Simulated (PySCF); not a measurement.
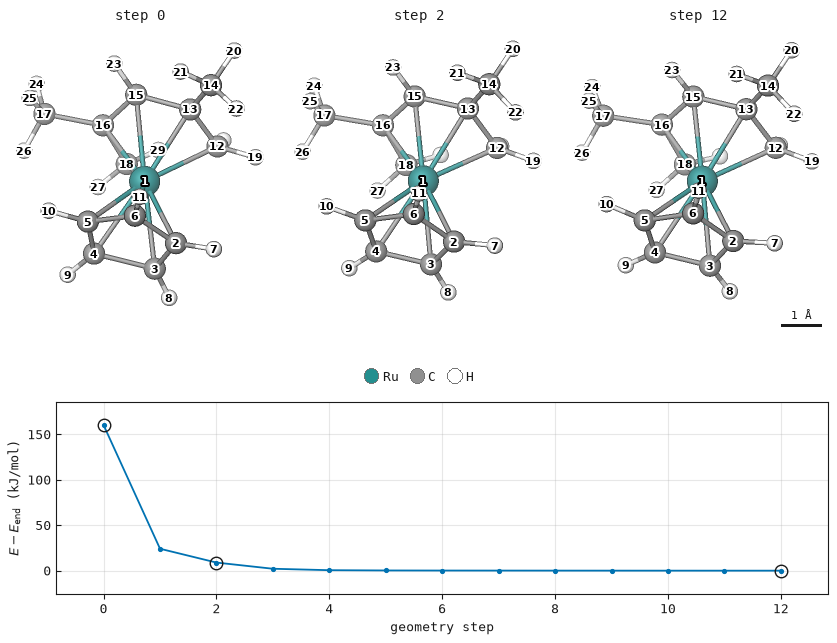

Frames of a relaxation of C12H16Ru, marked on the history of the run. The picture is a ball-and-stick view, seen at a tilt.

The start comes from GFN2-xTB. Its atoms were then displaced at random by about 0.03 Å.

Level of theory: PBE0-D3(BJ)/def2-SVP geometry optimisation, gas phase (PySCF 2.14.0, density-fitted response routines). 

Question: Describe the path.

Answer: After 12 geometry steps the energy has fallen by 160.3 kJ/mol. The atom that moves furthest after the best rigid fit is an H atom (0.26 Å). Largest moves by element: H 0.26 Å, C 0.10 Å, Ru 0.04 Å. Among the contacts that change: C–C 1.586 → 1.435 Å, C–C 1.341 → 1.433 Å, C–Ru 2.215 → 2.137 Å, C–Ru 2.235 → 2.162 Å. Among the angles between lasting bonds that change: Ru–C–H 134.8° → 123.2°, Ru–C–H 135.6° → 124.4°, C–C–H 134.9° → 125.8°. From step 0 to 2: an H atom moves most (0.22 Å), energy −151.4 kJ/mol. From step 2 to 12: H atoms move most (0.10 Å), energy −8.92 kJ/mol.

| step | E − E(0), kJ/mol |
| --- | --- |
| 0 | 0.00 |
| 1 | -136.19 |
| 2 | -151.41 |
| 3 | -158.22 |
| 4 | -159.81 |
| 5 | -160.10 |
| 6 | -160.19 |
| 7 | -160.23 |
| 8 | -160.26 |
| 9 | -160.29 |
| 10 | -160.32 |
| 11 | -160.33 |
| 12 | -160.33 |

Cost: the PBE0-D3(BJ)/def2-SVP geometry optimisation behind this (29 atoms in its input) needed 6.9 min (wall time) on 2 threads of Intel Xeon Platinum 8581C, with a peak memory of 2.4 GiB. The host was shared, so the time is rough.
